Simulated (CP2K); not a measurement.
# Core excitations of acetic acid at the O K edge

Acetic acid (C₂H₄O₂) as a free molecule: its O 1s excitations, computed by linear-response time-dependent DFT in CP2K (PBE with 45 % exact exchange, aug-cc-pVDZ basis) at a relaxed geometry; the core level is corrected by the GW2X method. Each line is drawn as a Gaussian of 0.6 eV full width. Dashed lines mark the ionisation thresholds.

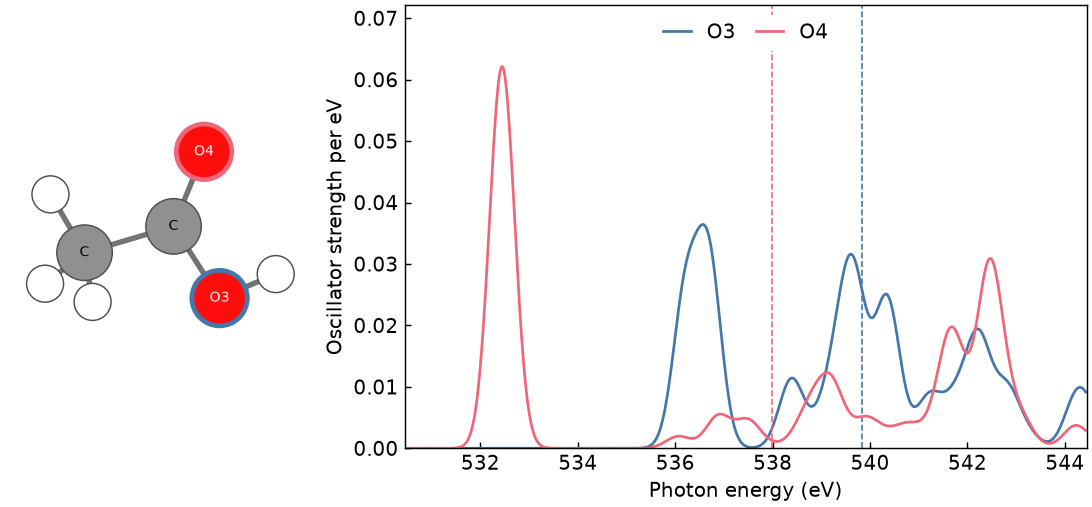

**Which O atom has its first maximum at the lowest photon energy?** O4 (bonded to C), at 532.4 eV.

**How far apart are the first maxima of O4 and O3?** 4.1 eV.

The level of O3 is the deepest: its ionisation energy, 539.8 eV, exceeds that of O4 by 1.8 eV. Measured lines are widened by vibrations, which aren't included, and lines and thresholds may lie up to about 3 eV away. Past the threshold the finite basis replaces the continuum by separate lines, which shouldn't be read one by one.

Run time: 14 s on 2 threads of Arm Neoverse V2, shared host (CP2K, core-level spectrum, PBEh(45%), all-electron, C2H4O2, 8 atoms, basis aug-cc-pVDZ).
